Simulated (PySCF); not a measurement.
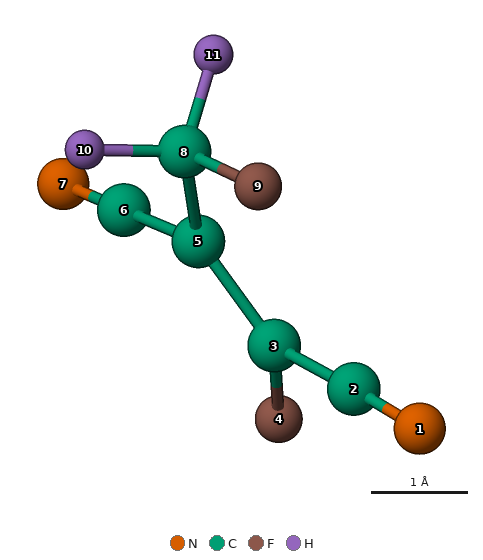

Fig. 1: The structure (ball-and-stick view, seen at a tilt; atoms are numbered from 1 in the order of the input).

**C₅H₂F₂N₂: NMR shielding calculation**

C₅H₂F₂N₂, computed with GIAO OPBE/pcSseg-1 NMR shielding, non-relativistic, gas phase (PySCF 2.14.0).

Some settings of this run were made unusual or wrong on purpose. The geometry comes from this level: GFN2-xTB. Figures and captions count atoms from 1; the log counts them from 0 in places.

### Input file
```
{"job": {"kind": "nmr", "xc": "OPBE", "basis": "pcSseg-1", "pop": true, "scf": {"guess": "1e", "max_cycle": 64}}, "charge": 0, "multiplicity": 1}
N      2.981721    -0.853286    -0.439404
C      2.058877    -0.188051    -0.315124
C      0.961203     0.699218    -0.170704
F      1.295898     1.994354    -0.259766
C     -0.323852     0.350291     0.038152
C     -1.314752     1.354253     0.162164
N     -2.123401     2.158040     0.263467
C     -0.829466    -1.058332     0.156539
F      0.164921    -1.979711     0.029107
H     -1.569440    -1.262175    -0.629605
H     -1.296284    -1.211931     1.139210
```

The first line tells a small driver script what to run in PySCF; the rest is the geometry in Å.

Launched with:
```bash
OMP_NUM_THREADS=1 python <driver script> task.json out
```

### What the program printed
```
final grid: 111976 points
cycle   1  E = -271.6377902272  dE =  1.262e+02  |g| = 2.143e+01  |ddm| = 2.452e+02
cycle   2  E = -343.3459784830  dE = -7.171e+01  |g| = 1.982e+01  |ddm| = 2.448e+02
cycle   3  E = -466.3139527859  dE = -1.230e+02  |g| = 8.056e+00  |ddm| = 3.966e+01
cycle   4  E = -379.2692953352  dE =  8.704e+01  |g| = 1.707e+01  |ddm| = 5.761e+01
cycle   5  E = -425.6872861093  dE = -4.642e+01  |g| = 1.225e+01  |ddm| = 4.530e+01
cycle   6  E = -479.9410743602  dE = -5.425e+01  |g| = 8.595e+00  |ddm| = 1.721e+01
cycle   7  E = -483.6875597921  dE = -3.746e+00  |g| = 5.162e+00  |ddm| = 2.434e+01
cycle   8  E = -471.8587312535  dE =  1.183e+01  |g| = 9.633e+00  |ddm| = 8.258e+01
cycle   9  E = -498.3215473424  dE = -2.646e+01  |g| = 2.815e+00  |ddm| = 6.833e+01
cycle  10  E = -498.8600941028  dE = -5.385e-01  |g| = 2.677e+00  |ddm| = 4.241e+00
cycle  11  E = -500.0739690807  dE = -1.214e+00  |g| = 1.381e+00  |ddm| = 3.722e+00
cycle  12  E = -500.4212668563  dE = -3.473e-01  |g| = 7.385e-01  |ddm| = 1.447e+00
cycle  13  E = -500.5173409872  dE = -9.607e-02  |g| = 3.484e-01  |ddm| = 7.474e-01
cycle  14  E = -500.5397984740  dE = -2.246e-02  |g| = 1.510e-01  |ddm| = 3.407e-01
cycle  15  E = -500.5436634105  dE = -3.865e-03  |g| = 7.049e-02  |ddm| = 1.614e-01
cycle  16  E = -500.5447716154  dE = -1.108e-03  |g| = 2.356e-02  |ddm| = 7.161e-02
cycle  17  E = -500.5449023889  dE = -1.308e-04  |g| = 5.953e-03  |ddm| = 2.560e-02
cycle  18  E = -500.5449093846  dE = -6.996e-06  |g| = 1.176e-03  |ddm| = 5.429e-03
cycle  19  E = -500.5449096875  dE = -3.029e-07  |g| = 3.908e-04  |ddm| = 1.203e-03
cycle  20  E = -500.5449097197  dE = -3.224e-08  |g| = 1.455e-04  |ddm| = 4.958e-04
cycle  21  E = -500.5449097244  dE = -4.638e-09  |g| = 5.857e-05  |ddm| = 2.106e-04
cycle  22  E = -500.5449097244  dE = -5.264e-11  |g| = 5.667e-05  |ddm| = 9.173e-05
cycle  23  E = -500.5449097251  dE = -7.043e-10  |g| = 1.241e-05  |ddm| = 5.053e-05
converged SCF energy = -500.5449097251

GIAO shielding tensors (ppm)
atom      isotropic    diamagn.    paramagn.     s11        s22        s33       span
  0 N      -70.444     338.303    -408.748   -209.727   -200.610    199.005    408.732
  1 C       75.954     261.447    -185.492    -30.131    -25.205    283.199    313.330
  2 C       44.471     241.433    -196.962    -40.373     77.425     96.362    136.735
  3 F      242.096     468.852    -226.756    141.821    229.906    354.561    212.740
  4 C       78.964     264.124    -185.160     -2.950     96.427    143.415    146.365
  5 C       76.913     257.951    -181.038    -28.990    -24.224    283.954    312.944
  6 N      -70.711     338.716    -409.427   -214.209   -195.979    198.055    412.264
  7 C      105.022     236.239    -131.216     80.175     83.543    151.349     71.174
  8 F      410.374     471.084     -60.710    360.210    425.268    445.643     85.434
  9 H       26.090      26.178      -0.088     22.050     26.439     29.781      7.731
 10 H       26.090      26.180      -0.090     22.050     26.438     29.782      7.732
```

### Outcome

```tsv
quantity	value
outcome	converged
total energy	−500.544910 hartree
HOMO	−7.52 eV
LUMO	−3.79 eV
dipole moment	1.94 D
isotropic shielding, N	−70.7 to −70.4 ppm
isotropic shielding, C	44.5 to 105.0 ppm
isotropic shielding, F	242.1 to 410.4 ppm
isotropic shielding, H	26.1 ppm
hardware	1 CPU thread, shared host
wall time	36 s
peak memory	0.63 GiB
```

### What went wrong

Some settings of this run were drawn to be unusual or wrong. It converged; results that depend on the unusual settings are not reference values.

Hardware used: one thread of Arm Neoverse V1. The machine was shared with other jobs.
